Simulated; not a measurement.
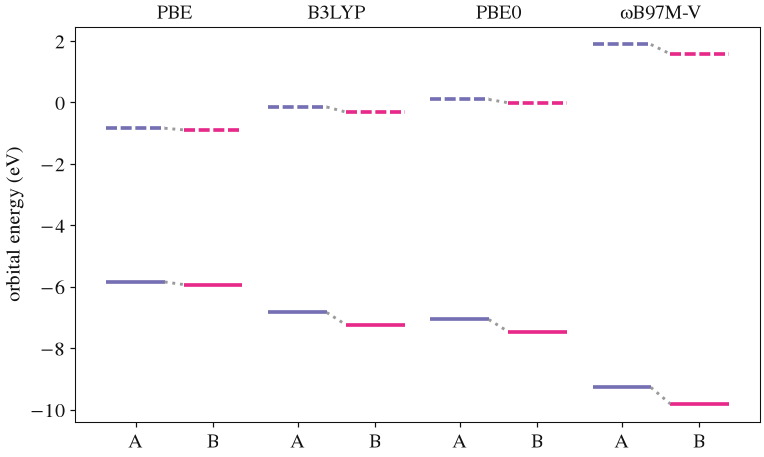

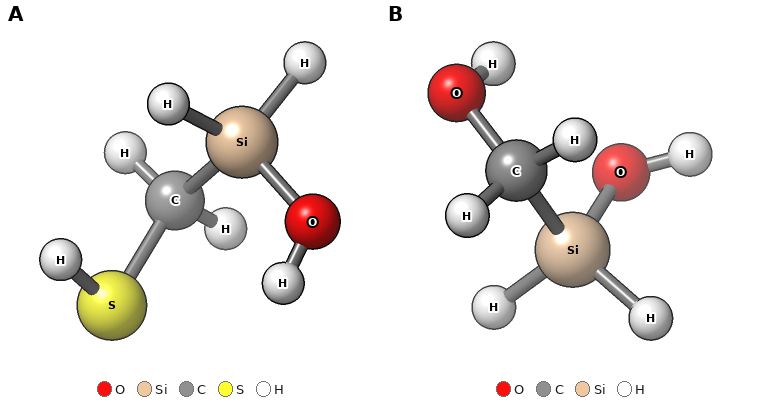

One change: A, CH₆OSSi (SMILES O[SiH2]CS), becomes B, CH₆O₂Si (SMILES OC[SiH2]O). SH on C is replaced by OH. HOMO (solid) and LUMO (dashed) computed in def2-TZVPP at PBE0-D4/def2-TZVP geometries, both minima by their frequencies, gas phase. Empty levels above zero depend strongly on the basis.

What does the change do to HOMO and LUMO?

Answer. PBE: the HOMO falls by 0.09 eV, the LUMO falls by 0.05 eV, and the separation goes from 5.00 to 5.04 eV. B3LYP: the HOMO falls by 0.41 eV, the LUMO falls by 0.17 eV, and the separation goes from 6.69 to 6.93 eV. PBE0: the HOMO falls by 0.40 eV, the LUMO falls by 0.11 eV, and the separation goes from 7.16 to 7.45 eV. ωB97M-V: the HOMO falls by 0.54 eV, the LUMO falls by 0.31 eV, and the separation goes from 11.16 to 11.39 eV.

Do the functionals agree on the effect?

Answer. They agree on the direction for both levels; the HOMO shift lies between −0.54 and −0.09 eV and the LUMO shift between −0.31 and −0.05 eV, while the separations themselves differ by up to 6.4 eV between functionals.

Caveats: one conformer of each flexible molecule.
